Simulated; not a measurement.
# Structure: Honeycomb AlP monolayer

Honeycomb AlP monolayer; a = 3.927 Å in the plane. The picture shows the structure after relaxing cell and atoms with PBE with D3(BJ) dispersion.

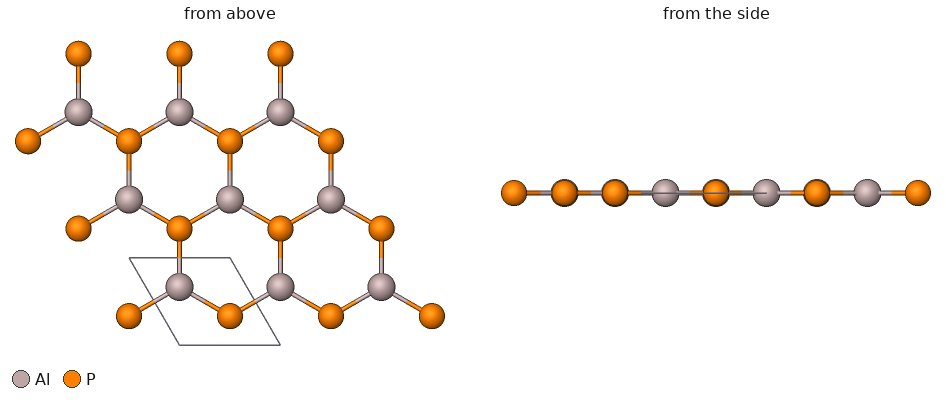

All atoms lie in one plane. Around each Al lie three P, in a flat triangle, 2.27 Å away.

Measured cost: 25 s on 4 threads of AMD EPYC (Zen 3), shared host (cell relaxation, PBE-D3(BJ), AlP, 2 atoms, k-mesh 12×12×1, cutoff 420 eV).
